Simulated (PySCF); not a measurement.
**Geometry relaxation of GaHBrO (part 1 of 2)**

System: GaHBrO, multiplicity 2, SMILES [OH][Ga][Br].
Method: PBE/6-31G*, UKS (PySCF 2.14.0).

The geometry comes from this level: PBE0-D4/def2-TZVP.

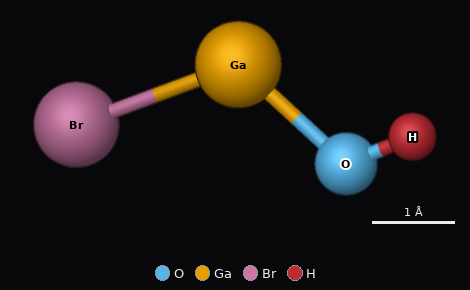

**Figure 1.** The input geometry (ball-and-stick view, seen at a tilt). Sticks mark near contacts.

## Results in brief

| quantity | value |
| --- | --- |
| outcome | converged |
| total energy | −4573.544133 hartree |
| basis functions | 80 |
| ⟨S²⟩ | 0.752 |
| dipole moment | 2.93 D |
| hardware | 1 thread of Arm Neoverse V1, 24 GiB of memory available, shared host |
| wall time | 9.3 min |
| peak memory | 0.8 GiB |

## Input file (calc.py)
```python
from pyscf import gto, dft
from pyscf.geomopt.geometric_solver import kernel as optimise

mol = gto.M(
    atom='mol.xyz',
    charge=0,
    verbose=3,
    spin=1,
    basis='6-31g*',
    max_memory=1860,
)

mf = dft.UKS(mol, xc='pbe')
mf.conv_tol = 1e-10
mf.grids.level = 4
converged, mol_eq = optimise(mf, maxsteps=60, convergence_set='GAU_TIGHT')
print('converged:', converged)
print(mol_eq.tostring())

mf.reset(mol_eq)
mol = mol_eq
mf.kernel()
if not mf.converged:
    mf = mf.newton().run(mf.mo_coeff, mf.mo_occ)
e_final = mf.e_tot
print('E = %.10f Eh' % e_final)
```

## File mol.xyz
```
4
BrGaHO
O     -0.945400     0.045500    -0.527800
Ga     0.607600     0.441600     0.280200
Br     1.823300    -1.358700     1.075700
H     -1.429900     0.811300    -0.848400
```

Launch command:
```bash
OMP_NUM_THREADS=1 python calc.py
```

## Output
```
#|     Arguments passed to driver run_optimizer():      |#
convergence_set           GAU_TIGHT
customengine              <pyscf.geomopt.geometric_solver.PySCFEngine object>
maxiter                   60
----------------------------------------------------------
Custom engine selected.
Bonds will be generated from interatomic distances less than 1.20 times sum of covalent radii
12 internal coordinates being used (instead of 12 Cartesians)
Internal coordinate system (atoms numbered from 1):
Distance 1-2
Distance 1-4
Distance 2-3
Angle 2-1-4
Angle 1-2-3
Dihedral 4-1-2-3
Translation-X 1-4
Translation-Y 1-4
Translation-Z 1-4
Rotation-A 1-4
Rotation-B 1-4
Rotation-C 1-4
<class 'geometric.internal.Distance'> : 3
<class 'geometric.internal.Angle'> : 2
<class 'geometric.internal.Dihedral'> : 1
<class 'geometric.internal.TranslationX'> : 1
<class 'geometric.internal.TranslationY'> : 1
<class 'geometric.internal.TranslationZ'> : 1
<class 'geometric.internal.RotationA'> : 1
<class 'geometric.internal.RotationB'> : 1
<class 'geometric.internal.RotationC'> : 1
> ===== Optimization Info: ====
> Job type: Energy minimization
> Maximum number of optimization cycles: 60
> Initial / maximum trust radius (Angstrom): 0.100 / 0.300
> Convergence Criteria:
> Will converge when all 5 criteria are reached:
>  |Delta-E| < 1.00e-06
>  RMS-Grad  < 1.00e-05
>  Max-Grad  < 1.50e-05
>  RMS-Disp  < 4.00e-05
>  Max-Disp  < 6.00e-05
> === End Optimization Info ===

Geometry optimization cycle 1
Cartesian coordinates (Angstrom)
 Atom        New coordinates             dX        dY        dZ
   O  -0.945400   0.045500  -0.527800    0.000000  0.000000  0.000000
  Ga   0.607600   0.441600   0.280200    0.000000  0.000000  0.000000
  Br   1.823300  -1.358700   1.075700    0.000000  0.000000  0.000000
   H  -1.429900   0.811300  -0.848400    0.000000  0.000000  0.000000

WARN: Mole.unit (angstrom) is changed to Bohr

WARN: HOMO -0.19763745829143 >= LUMO -0.197637458291426

converged SCF energy = -4573.54279769152  <S^2> = 0.7519309  2S+1 = 2.00193
--------------- UKS_Scanner gradients ---------------
         x                y                z
0 O     0.0040235945     0.0196429888     0.0006686187
1 Ga    -0.0067473628    -0.0109163325    -0.0028007889
2 Br    -0.0045035488     0.0068173736    -0.0029956944
3 H     0.0072564862    -0.0154735361     0.0051114759
----------------------------------------------
cycle 1: E = -4573.54279769  dE = -4573.54  norm(grad) = 0.0311282
Step    0 : Gradient = 1.556e-02/2.006e-02 (rms/max) Energy = -4573.5427976915
Hessian Eigenvalues: 2.30000e-02 5.00000e-02 5.00000e-02 ... 2.50000e-01 2.65247e-01 5.52084e-01

Geometry optimization cycle 2
Cartesian coordinates (Angstrom)
 Atom        New coordinates             dX        dY        dZ
   O  -0.963707   0.037363  -0.537438   -0.018307 -0.008137 -0.009638
  Ga   0.610915   0.445419   0.281987    0.003315  0.003819  0.001787
  Br   1.847918  -1.375828   1.091690    0.024618 -0.017128  0.015990
   H  -1.440761   0.829763  -0.855846   -0.010861  0.018463 -0.007446
converged SCF energy = -4573.54393893337  <S^2> = 0.75203387  2S+1 = 2.0020328
--------------- UKS_Scanner gradients ---------------
         x                y                z
0 O     0.0031841288     0.0046697125     0.0013710108
1 Ga    -0.0015551957    -0.0033126906    -0.0005869245
2 Br    -0.0009746365     0.0015471010    -0.0006820030
3 H    -0.0006273323    -0.0028272554    -0.0001174480
----------------------------------------------
cycle 2: E = -4573.54393893  dE = -0.00114124  norm(grad) = 0.00773116
Step    1 : Displace = 2.337e-02/3.385e-02 (rms/max) Trust = 1.000e-01 (=) Grad = 3.866e-03/5.816e-03 (rms/max) E (change) = -4573.5439389334 (-1.141e-03) Quality = 1.219
Hessian Eigenvalues: 2.29998e-02 4.99701e-02 5.00000e-02 ... 2.49979e-01 2.50815e-01 5.62241e-01

Geometry optimization cycle 3
Cartesian coordinates (Angstrom)
 Atom        New coordinates             dX        dY        dZ
   O  -0.975482   0.027800  -0.543560   -0.011775 -0.009562 -0.006122
  Ga   0.606204   0.444675   0.279905   -0.004712 -0.000743 -0.002083
  Br   1.854360  -1.380136   1.097353    0.006442 -0.004308  0.005664
   H  -1.432286   0.839936  -0.852411    0.008475  0.010173  0.003435
converged SCF energy = -4573.5440939594  <S^2> = 0.752069  2S+1 = 2.0020679
--------------- UKS_Scanner gradients ---------------
         x                y                z
0 O     0.0012078476     0.0006833792     0.0006090407
1 Ga    -0.0003069500    -0.0001969089    -0.0001558159
2 Br     0.0001185113    -0.0002239505     0.0000475216
3 H    -0.0009986322    -0.0001839111    -0.0005173570
----------------------------------------------
cycle 3: E = -4573.54409396  dE = -0.000155026  norm(grad) = 0.00195431
Step    2 : Displace = 1.181e-02/1.607e-02 (rms/max) Trust = 1.414e-01 (+) Grad = 9.772e-04/1.516e-03 (rms/max) E (change) = -4573.5440939594 (-1.550e-04) Quality = 1.248
Hessian Eigenvalues: 2.29984e-02 4.94391e-02 5.00000e-02 ... 2.49343e-01 2.61651e-01 5.78532e-01

Geometry optimization cycle 4
Cartesian coordinates (Angstrom)
 Atom        New coordinates             dX        dY        dZ
   O  -0.981498   0.022134  -0.546895   -0.006017 -0.005666 -0.003335
  Ga   0.602127   0.440672   0.278479   -0.004077 -0.004003 -0.001425
  Br   1.854539  -1.380863   1.099534    0.000179 -0.000726  0.002180
   H  -1.423758   0.845307  -0.848771    0.008528  0.005371  0.003640
converged SCF energy = -4573.54411891504  <S^2> = 0.75207586  2S+1 = 2.0020748
--------------- UKS_Scanner gradients ---------------
         x                y                z
0 O     0.0001900428    -0.0002733551     0.0001295713
1 Ga    -0.0000027532     0.0005554176    -0.0000511155
2 Br     0.0002188228    -0.0004123052     0.0001168214
3 H    -0.0003884211     0.0002099238    -0.0002146415
----------------------------------------------
cycle 4: E = -4573.54411892  dE = -2.49556e-05  norm(grad) = 0.000954606
Step    3 : Displace = 7.304e-03/1.002e-02 (rms/max) Trust = 2.000e-01 (+) Grad = 4.773e-04/5.578e-04 (rms/max) E (change) = -4573.5441189150 (-2.496e-05) Quality = 1.206
Hessian Eigenvalues: 2.29948e-02 4.57042e-02 5.00000e-02 ... 2.49912e-01 2.62660e-01 5.70373e-01

Geometry optimization cycle 5
Cartesian coordinates (Angstrom)
 Atom        New coordinates             dX        dY        dZ
   O  -0.983645   0.020347  -0.548324   -0.002147 -0.001786 -0.001429
  Ga   0.600240   0.436263   0.278318   -0.001887 -0.004408 -0.000162
  Br   1.853292  -1.381882   1.100900   -0.001247 -0.001019  0.001366
   H  -1.419611   0.847617  -0.847375    0.004147  0.002310  0.001396
converged SCF energy = -4573.54412317822  <S^2> = 0.75207449  2S+1 = 2.0020734
--------------- UKS_Scanner gradients ---------------
         x                y                z
0 O    -0.0000634401    -0.0002239728    -0.0000138503
1 Ga     0.0000506271     0.0003788360    -0.0000091343
2 Br     0.0000769607    -0.0001567382     0.0000192392
3 H    -0.0000463330     0.0000826662    -0.0000182838
----------------------------------------------
cycle 5: E = -4573.54412318  dE = -4.26318e-06  norm(grad) = 0.00049063
Step    4 : Displace = 3.251e-03/4.210e-03 (rms/max) Trust = 2.828e-01 (+) Grad = 2.453e-04/3.823e-04 (rms/max) E (change) = -4573.5441231782 (-4.263e-06) Quality = 1.238
Hessian Eigenvalues: 2.29881e-02 3.43787e-02 4.99998e-02 ... 2.29208e-01 2.58369e-01 5.69898e-01

Geometry optimization cycle 6
Cartesian coordinates (Angstrom)
 Atom        New coordinates             dX        dY        dZ
   O  -0.984724   0.019860  -0.549257   -0.001079 -0.000487 -0.000933
  Ga   0.599203   0.431693   0.278836   -0.001037 -0.004571  0.000518
  Br   1.851763  -1.384446   1.102738   -0.001530 -0.002565  0.001838
   H  -1.417336   0.849114  -0.847172    0.002275  0.001498  0.000204
converged SCF energy = -4573.54412432606  <S^2> = 0.75207326  2S+1 = 2.0020722
--------------- UKS_Scanner gradients ---------------
         x                y                z
0 O    -0.0000818638    -0.0000665880    -0.0000382851
1 Ga     0.0000520734     0.0001051875     0.0000127118
2 Br    -0.0000210916     0.0000628911    -0.0000527856
3 H     0.0000706530    -0.0000196582     0.0000537530
----------------------------------------------
cycle 6: E = -4573.54412433  dE = -1.14784e-06  norm(grad) = 0.000204922
Step    5 : Displace = 1.898e-03/2.577e-03 (rms/max) Trust = 3.000e-01 (+) Grad = 1.025e-04/1.181e-04 (rms/max) E (change) = -4573.5441243261 (-1.148e-06) Quality = 0.962
Hessian Eigenvalues: 1.93400e-02 2.30163e-02 4.99989e-02 ... 1.99472e-01 2.63926e-01 5.84652e-01

Geometry optimization cycle 7
Cartesian coordinates (Angstrom)
 Atom        New coordinates             dX        dY        dZ
   O  -0.985510   0.019677  -0.550083   -0.000786 -0.000183 -0.000826
  Ga   0.598451   0.426776   0.279888   -0.000752 -0.004917  0.001053
  Br   1.849566  -1.388960   1.105332   -0.002197 -0.004513  0.002594
   H  -1.415576   0.850351  -0.847596    0.001760  0.001236 -0.000424
converged SCF energy = -4573.5441246172  <S^2> = 0.7520733  2S+1 = 2.0020722
--------------- UKS_Scanner gradients ---------------
         x                y                z
0 O    -0.0000454014     0.0000427912    -0.0000292369
1 Ga     0.0000312557    -0.0000791969     0.0000158606
2 Br    -0.0000408489     0.0001701908    -0.0000744977
3 H     0.0000783702    -0.0000511823     0.0000607379
----------------------------------------------
cycle 7: E = -4573.54412462  dE = -2.91137e-07  norm(grad) = 0.000246742
Step    6 : Displace = 1.475e-03/2.016e-03 (rms/max) Trust = 3.000e-01 (=) Grad = 1.234e-04/1.902e-04 (rms/max) E (change) = -4573.5441246172 (-2.911e-07) Quality = 0.421
Hessian Eigenvalues: 7.57231e-03 2.29985e-02 4.99958e-02 ... 2.38480e-01 2.69577e-01 5.80951e-01

Geometry optimization cycle 8
Cartesian coordinates (Angstrom)
 Atom        New coordinates             dX        dY        dZ
   O  -0.986565   0.019213  -0.551354   -0.001055 -0.000464 -0.001272
  Ga   0.597340   0.418115   0.282359   -0.001111 -0.008661  0.002471
  Br   1.844200  -1.399139   1.110583   -0.005366 -0.010179  0.005251
   H  -1.412507   0.852060  -0.848767    0.003069  0.001709 -0.001171
converged SCF energy = -4573.54412444076  <S^2> = 0.75207441  2S+1 = 2.0020733
--------------- UKS_Scanner gradients ---------------
         x                y                z
0 O     0.0000133436     0.0001505014    -0.0000090065
1 Ga    -0.0000163655    -0.0002449475     0.0000033588
2 Br    -0.0000047923     0.0002273170    -0.0000646568
3 H     0.0000395452    -0.0000499919     0.0000395159
----------------------------------------------
cycle 8: E = -4573.54412444  dE = 1.76436e-07  norm(grad) = 0.00038038
Step    7 : Displace = 1.980e-03/2.483e-03 (rms/max) Trust = 3.000e-01 (=) Grad = 1.902e-04/2.455e-04 (rms/max) E (change) = -4573.5441244408 (+1.764e-07) Quality = -0.175
Hessian Eigenvalues: 3.06324e-03 2.29963e-02 4.99909e-02 ... 2.60216e-01 3.27884e-01 5.75569e-01

Geometry optimization cycle 9
Cartesian coordinates (Angstrom)
 Atom        New coordinates             dX        dY        dZ
   O  -0.987116   0.018493  -0.552270   -0.000551 -0.000719 -0.000915
  Ga   0.596503   0.410234   0.285299   -0.000837 -0.007881  0.002940
  Br   1.837235  -1.410630   1.115976   -0.006965 -0.011491  0.005394
   H  -1.409547   0.853015  -0.850165    0.002960  0.000955 -0.001398
converged SCF energy = -4573.5441243506  <S^2> = 0.75207573  2S+1 = 2.0020747
--------------- UKS_Scanner gradients ---------------
         x                y                z
0 O     0.0000577447     0.0001852086     0.0000100721
1 Ga    -0.0000608193    -0.0002706328    -0.0000183383
2 Br     0.0000634113     0.0001880781    -0.0000291207
3 H    -0.0000192005    -0.0000212580     0.0000045905
----------------------------------------------
cycle 9: E = -4573.54412435  dE = 9.01618e-08  norm(grad) = 0.000395094
Step    8 : Displace = 1.073e-03/1.451e-03 (rms/max) Trust = 9.899e-04 (-) Grad = 1.975e-04/2.780e-04 (rms/max) E (change) = -4573.5441243506 (+9.016e-08) Quality = -0.068
Poor-quality step dominated by net translation/rotation detected; will project out net forces and torques past this point.
Hessian Eigenvalues: 9.06235e-04 2.29934e-02 4.99039e-02 ... 2.53295e-01 3.38438e-01 5.96296e-01

Geometry optimization cycle 10
Cartesian coordinates (Angstrom)
 Atom        New coordinates             dX        dY        dZ
   O  -0.986848   0.018338  -0.552110    0.000269 -0.000156  0.000159
  Ga   0.596701   0.410679   0.285489    0.000198  0.000445  0.000191
  Br   1.836508  -1.411182   1.115940   -0.000727 -0.000552 -0.000036
   H  -1.409572   0.852668  -0.850238   -0.000025 -0.000347 -0.000073
converged SCF energy = -4573.54412476344  <S^2> = 0.75207578  2S+1 = 2.0020747
--------------- UKS_Scanner gradients ---------------
         x                y                z
0 O     0.0000478764     0.0001316613     0.0000091266
1 Ga    -0.0000486390    -0.0002033573    -0.0000170689
2 Br     0.0000735455     0.0001472735    -0.0000202568
3 H    -0.0000313015     0.0000052958    -0.0000041684
----------------------------------------------
cycle 10: E = -4573.54412476  dE = -4.12841e-07  norm(grad) = 0.000303736
Step    9 : Displace = 5.100e-04/7.093e-04 (rms/max) Trust = 4.950e-04 (-) Grad = 1.445e-04/2.247e-04 (rms/max) E (change) = -4573.5441247634 (-4.128e-07) Quality = 0.966
Hessian Eigenvalues: 1.03131e-03 2.23409e-02 4.28656e-02 ... 1.78631e-01 2.69583e-01 5.91986e-01

Geometry optimization cycle 11
Cartesian coordinates (Angstrom)
 Atom        New coordinates             dX        dY        dZ
   O  -0.986421   0.018286  -0.551876    0.000427 -0.000051  0.000234
  Ga   0.597054   0.411659   0.285576    0.000353  0.000980  0.000086
  Br   1.835829  -1.411352   1.115485   -0.000679 -0.000170 -0.000455
   H  -1.409457   0.852380  -0.850282    0.000115 -0.000289 -0.000044
converged SCF energy = -4573.54412518768  <S^2> = 0.75207562  2S+1 = 2.0020745
--------------- UKS_Scanner gradients ---------------
         x                y                z
0 O     0.0000245755     0.0000755207     0.0000020037
1 Ga    -0.0000298424    -0.0001250336    -0.0000126939
2 Br     0.0000731467     0.0001097926    -0.0000175558
3 H    -0.0000263252     0.0000199605    -0.0000034187
----------------------------------------------
cycle 11: E = -4573.54412519  dE = -4.24237e-07  norm(grad) = 0.000204481
Step   10 : Displace = 7.119e-04/9.443e-04 (rms/max) Trust = 7.000e-04 (+) Grad = 9.253e-05/1.439e-04 (rms/max) E (change) = -4573.5441251877 (-4.242e-07) Quality = 0.925
Hessian Eigenvalues: 1.78255e-03 2.37250e-02 4.95778e-02 ... 1.67130e-01 2.70237e-01 5.86896e-01

Geometry optimization cycle 12
Cartesian coordinates (Angstrom)
 Atom        New coordinates             dX        dY        dZ
   O  -0.985754   0.018287  -0.551561    0.000667  0.000001  0.000315
  Ga   0.597532   0.412682   0.285862    0.000478  0.001023  0.000286
  Br   1.834325  -1.412147   1.115029   -0.001504 -0.000796 -0.000456
   H  -1.409037   0.852063  -0.850432    0.000420 -0.000317 -0.000150
converged SCF energy = -4573.54412556827  <S^2> = 0.75207505  2S+1 = 2.002074
--------------- UKS_Scanner gradients ---------------
         x                y                z
0 O     0.0000012805     0.0000391275    -0.0000060942
1 Ga    -0.0000194563    -0.0000375354    -0.0000133038
2 Br     0.0000640312     0.0000710685    -0.0000199408
3 H    -0.0000036647     0.0000064410     0.0000086245
----------------------------------------------
cycle 12: E = -4573.54412557  dE = -3.80594e-07  norm(grad) = 0.000114943
Step   11 : Displace = 1.027e-03/1.292e-03 (rms/max) Trust = 9.899e-04 (+) Grad = 4.258e-05/5.721e-05 (rms/max) E (change) = -4573.5441255683 (-3.806e-07) Quality = 0.904
Hessian Eigenvalues: 1.78983e-03 2.37364e-02 4.83903e-02 ... 1.67350e-01 2.70240e-01 5.87768e-01

Geometry optimization cycle 13
Cartesian coordinates (Angstrom)
 Atom        New coordinates             dX        dY        dZ
   O  -0.984702   0.018933  -0.552029    0.001052  0.000645 -0.000468
  Ga   0.598012   0.406807   0.289251    0.000480 -0.005876  0.003389
  Br   1.823405  -1.425119   1.118007   -0.010920 -0.012972  0.002978
   H  -1.401894   0.854950  -0.852438    0.007143  0.002888 -0.002006
converged SCF energy = -4573.54412596928  <S^2> = 0.75207291  2S+1 = 2.0020718
--------------- UKS_Scanner gradients ---------------
         x                y                z
0 O    -0.0000809806     0.0001254097    -0.0000482316
1 Ga    -0.0000319466    -0.0000255014    -0.0000136769
2 Br    -0.0000056593     0.0001234395    -0.0000712482
3 H     0.0001708516    -0.0001499257     0.0001039490
----------------------------------------------
cycle 13: E = -4573.54412597  dE = -4.01003e-07  norm(grad) = 0.000330588
Step   12 : Displace = 1.437e-03/1.702e-03 (rms/max) Trust = 1.400e-03 (+) Grad = 1.612e-04/2.560e-04 (rms/max) E (change) = -4573.5441259693 (-4.010e-07) Quality = 0.408
Hessian Eigenvalues: 1.24797e-03 2.36097e-02 4.09323e-02 ... 1.77412e-01 2.92265e-01 6.87309e-01
```
